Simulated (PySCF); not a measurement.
System: C₄H₉NOSi (Si(NCO)Me3).

The calculation's input:

```
{"job": {"kind": "nmr", "xc": "PBE0", "basis": "pcSseg-1"}, "charge": 0, "multiplicity": 1}
Si    -0.003963    -0.002757    -0.055736
N      0.023447    -0.004205     1.685419
C      0.045599    -0.003557     2.880092
O      0.067642    -0.003172     4.051188
C      1.771497     0.036766    -0.644810
H      1.818957     0.046709    -1.745414
H      2.323041    -0.846534    -0.287601
H      2.289008     0.934469    -0.272842
C     -0.937059     1.523662    -0.604205
H     -0.984628     1.577175    -1.703544
H     -0.444063     2.437874    -0.239379
H     -1.968058     1.515665    -0.218220
C     -0.871797    -1.566214    -0.607066
H     -1.901737    -1.600533    -0.219443
H     -0.341681    -2.460542    -0.245443
H     -0.920556    -1.618747    -1.706566
```

Launched as:

```sh
OMP_NUM_THREADS=1 python probes_run.py task.json out
```

Geometry: PBE0-D3(BJ)/def2-SVP.

Theory: PBE0/pcSseg-1, SCF density, gas phase, non-relativistic (PySCF 2.14.0).

### Predict the electron density and electron localisation function between the atoms.

C–O (1.17 Å): ρ at the midpoint is about 3.5 e/Å³; the ELF peaks at about 0.85 between the atoms: a short, multiple covalent bond.
C–N (1.19 Å): ρ at the midpoint is about 3.1 e/Å³; the ELF peaks at about 0.85 between the atoms (a multiple bond).
Si–N (1.74 Å): the density is about 0.94 e/Å³ at the midpoint; the ELF peaks at about 0.90 between the atoms: a shared but strongly polarised pair.
C–Si (1.87 Å): ρ is about 0.97 e/Å³ halfway; the ELF peaks at about 0.95 between the atoms: a covalent bond.

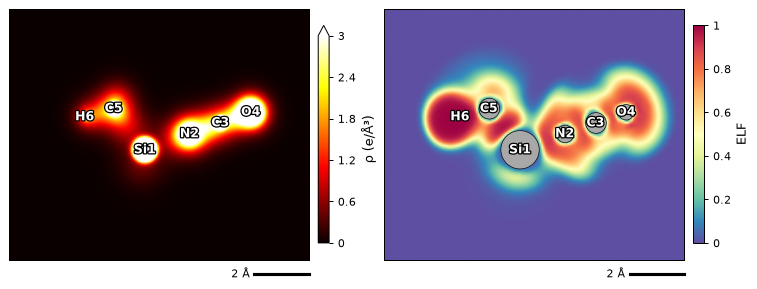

Computed electron density and electron localisation function on the plane of atoms N2, Si1 and C5, in this order. Grey discs cover the atomic cores in the ELF map. 

Run time: the PBE0/pcSseg-1 NMR shielding run behind this (16 atoms in its input) took 72 s of wall time on one thread of Intel Xeon at 2.5 GHz, with a peak memory of 1 GiB. The host was shared with other jobs.
